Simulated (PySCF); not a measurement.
Run report: C5H7N3, excited-state calculation

C5H7N3, computed with TDA PBE0/LANL2DZ, vertical, gas phase, core orbitals frozen in the response (PySCF 2.14.0).

Some settings of this run were made unusual or wrong on purpose. The geometry comes from this level: GFN2-xTB.

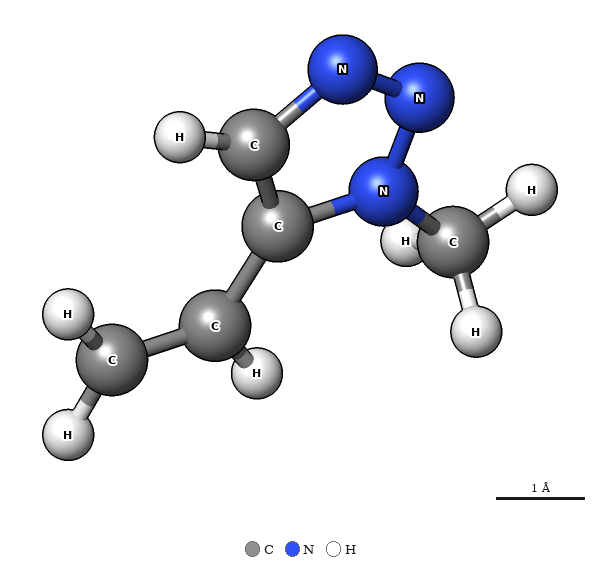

The structure (ball-and-stick view, seen at a tilt). Bond lengths as drawn: C–C 1.33 to 1.44 Å, C–H 1.07 to 1.09 Å, C–N 1.34 to 1.43 Å and N–N 1.28 to 1.33 Å.

What the run reported

- outcome: converged
- total energy: −358.437764 hartree
- HOMO: −6.95 eV
- LUMO: −1.24 eV
- dipole moment: 5.27 D
- mean polarisability: 68.07 a.u.
- lowest excitation: 4.75 eV
- hardware: 1 CPU thread, shared host
- wall time: 25 s
- peak memory: 0.54 GiB

Diagnosis

Some settings of this run were drawn to be unusual or wrong. It converged; results that depend on the unusual settings are not reference values.

Input file
```
{"job": {"kind": "uv", "xc": "PBE0", "basis": "LANL2DZ", "nstates": 12, "ntriplets": 0, "tda": true, "scf": {"aux": "def2-universal-jfit", "level_shift": 0.9, "max_cycle": 52}}, "charge": 0, "multiplicity": 1}
C     -2.261577    -1.077329    -0.127522
C     -0.942955    -0.924967    -0.073469
C     -0.283007     0.351930    -0.000504
C     -0.748320     1.661308     0.029793
N      0.305353     2.485392     0.101836
N      1.382844     1.791775     0.118840
N      1.069520     0.504906     0.058575
C      2.088913    -0.500298     0.061366
H     -2.712099    -2.052736    -0.181524
H     -2.930206    -0.234263    -0.119393
H     -0.295630    -1.792313    -0.082767
H     -1.749739     2.036458     0.004595
H      3.047114     0.012252     0.120474
H      1.976209    -1.161563     0.922607
H      2.049167    -1.092562    -0.854820
```

The first line tells a small driver script what to run in PySCF; the rest is the geometry in Å.

Launch command:
```bash
OMP_NUM_THREADS=1 python <driver script> task.json out
```

Output
```
final grid: 126624 points
cycle   1  E = -358.2534336041  dE =  1.821e+00  |g| = 7.510e-01  |ddm| = 4.389e+00
cycle   2  E = -358.4105585617  dE = -1.571e-01  |g| = 2.630e-01  |ddm| = 1.103e+00
cycle   3  E = -358.4310247669  dE = -2.047e-02  |g| = 1.016e-01  |ddm| = 4.280e-01
cycle   4  E = -358.4353286839  dE = -4.304e-03  |g| = 5.630e-02  |ddm| = 2.057e-01
cycle   5  E = -358.4368217466  dE = -1.493e-03  |g| = 3.143e-02  |ddm| = 1.074e-01
cycle   6  E = -358.4373477891  dE = -5.260e-04  |g| = 1.964e-02  |ddm| = 6.754e-02
cycle   7  E = -358.4375685500  dE = -2.208e-04  |g| = 1.290e-02  |ddm| = 4.184e-02
cycle   8  E = -358.4376648972  dE = -9.635e-05  |g| = 9.364e-03  |ddm| = 2.760e-02
cycle   9  E = -358.4377121347  dE = -4.724e-05  |g| = 6.799e-03  |ddm| = 1.737e-02
cycle  10  E = -358.4377358776  dE = -2.374e-05  |g| = 5.194e-03  |ddm| = 1.163e-02
cycle  11  E = -358.4377481800  dE = -1.230e-05  |g| = 4.115e-03  |ddm| = 7.867e-03
cycle  12  E = -358.4377553953  dE = -7.215e-06  |g| = 3.049e-03  |ddm| = 5.384e-03
cycle  13  E = -358.4377591169  dE = -3.722e-06  |g| = 2.385e-03  |ddm| = 3.704e-03
cycle  14  E = -358.4377611307  dE = -2.014e-06  |g| = 1.911e-03  |ddm| = 2.566e-03
cycle  15  E = -358.4377623125  dE = -1.182e-06  |g| = 1.516e-03  |ddm| = 1.822e-03
cycle  16  E = -358.4377630138  dE = -7.013e-07  |g| = 1.187e-03  |ddm| = 1.306e-03
cycle  17  E = -358.4377634253  dE = -4.115e-07  |g| = 9.204e-04  |ddm| = 9.588e-04
cycle  18  E = -358.4377636633  dE = -2.381e-07  |g| = 7.189e-04  |ddm| = 7.017e-04
cycle  19  E = -358.4377638053  dE = -1.420e-07  |g| = 5.558e-04  |ddm| = 5.182e-04
cycle  20  E = -358.4377638879  dE = -8.267e-08  |g| = 4.353e-04  |ddm| = 3.897e-04
cycle  21  E = -358.4377639375  dE = -4.955e-08  |g| = 3.383e-04  |ddm| = 2.901e-04
cycle  22  E = -358.4377639668  dE = -2.935e-08  |g| = 2.637e-04  |ddm| = 2.198e-04
cycle  23  E = -358.4377639846  dE = -1.771e-08  |g| = 2.047e-04  |ddm| = 1.672e-04
cycle  24  E = -358.4377639951  dE = -1.055e-08  |g| = 1.604e-04  |ddm| = 1.280e-04
cycle  25  E = -358.4377640016  dE = -6.446e-09  |g| = 1.256e-04  |ddm| = 9.849e-05
cycle  26  E = -358.4377640055  dE = -3.902e-09  |g| = 9.866e-05  |ddm| = 7.650e-05
cycle  27  E = -358.4377640078  dE = -2.381e-09  |g| = 7.774e-05  |ddm| = 5.908e-05
cycle  28  E = -358.4377640093  dE = -1.461e-09  |g| = 6.128e-05  |ddm| = 4.615e-05
cycle  29  E = -358.4377640102  dE = -8.951e-10  |g| = 4.859e-05  |ddm| = 3.582e-05
cycle  30  E = -358.4377640108  dE = -5.597e-10  |g| = 3.869e-05  |ddm| = 2.788e-05
cycle  31  E = -358.4377640111  dE = -3.473e-10  |g| = 3.047e-05  |ddm| = 2.182e-05
level shift removed, Fock matrix diagonalised once more
converged SCF energy = -358.4377640111

Static polarisability (au): isotropic 68.065, principal 34.635 72.028 97.533

Singlet excitations
state   eV       nm        f      main configurations
  1   4.7488    261.1   0.00125   H-1->L 0.98
  2   5.6950    217.7   0.52920   H->L 0.90
  3   6.3150    196.3   0.07475   H-2->L 0.74, H->L+1 0.18
  4   6.4293    192.8   0.02636   H-1->L+1 0.97
  5   6.5562    189.1   0.00625   H-3->L 0.95
  6   7.0854    175.0   0.22471   H->L+1 0.58, H-2->L 0.17, H-4->L 0.13
  7   7.9475    156.0   0.01209   H-4->L 0.53, H->L+2 0.23, H->L+1 0.15
  8   7.9555    155.8   0.00030   H-3->L+1 0.64, H-5->L 0.33
  9   8.1020    153.0   0.00009   H-5->L 0.64, H-3->L+1 0.30
 10   8.4949    146.0   0.00239   H-1->L+2 0.97
 11   8.5119    145.7   0.15265   H-2->L+1 0.80
 12   8.8906    139.5   0.00100   H->L+3 0.74, H->L+5 0.17
```

Hardware: one thread of Intel Xeon Platinum 8375C. The machine was shared with other jobs.
